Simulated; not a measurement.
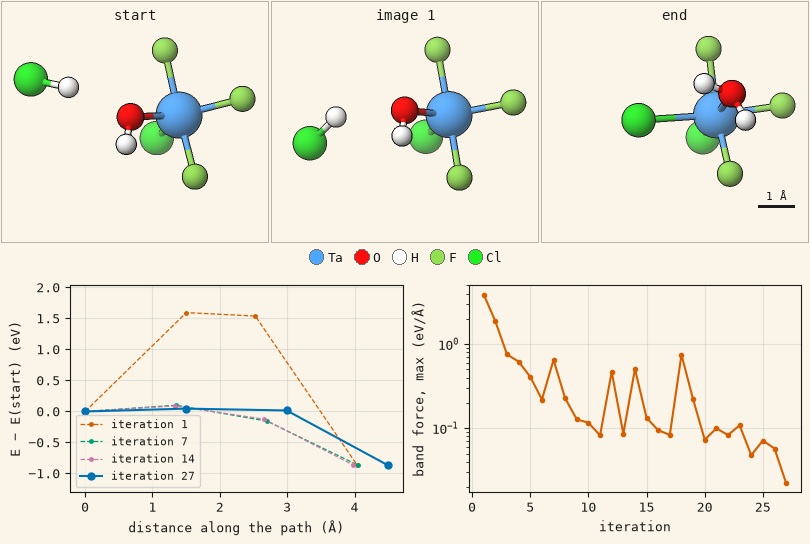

NEB run on TaH$_{2}$OCl$_{2}$F$_{3}$. Images are numbered from 0 (start) to 3 (end). The plot follows the band through its iterations. The picture is a ball-and-stick view, seen from a free direction.

Computed with RKS PBE0/def2-SVP. Run with 2 movable images; no climbing image; force threshold 0.03 eV/Å; iteration limit 60; starting path through a guess of the saddle point.

Judge this run.

Answer. The run is converged, with reservations. The band converged in 27 iterations. The largest component of the band force went from 3.9 to 0.022 eV/Å. No image climbed, so unless symmetry puts the highest image on the saddle point, the true maximum along this path can be higher. So few images resolve the path coarsely. The first iteration put the highest image at 1.59 eV. The energy climbs by 0.05 eV to image 1 and then falls by 0.91 eV, so the end point sits at −0.86 eV.

Timing: a run of the PBE0/def2-SVP path search behind this (9 atoms in its input) took 3.3 min of wall time on 4 threads of Arm Neoverse V1, with a peak memory of 0.4 GiB. The host was shared, so the time is rough. The program was a development build.
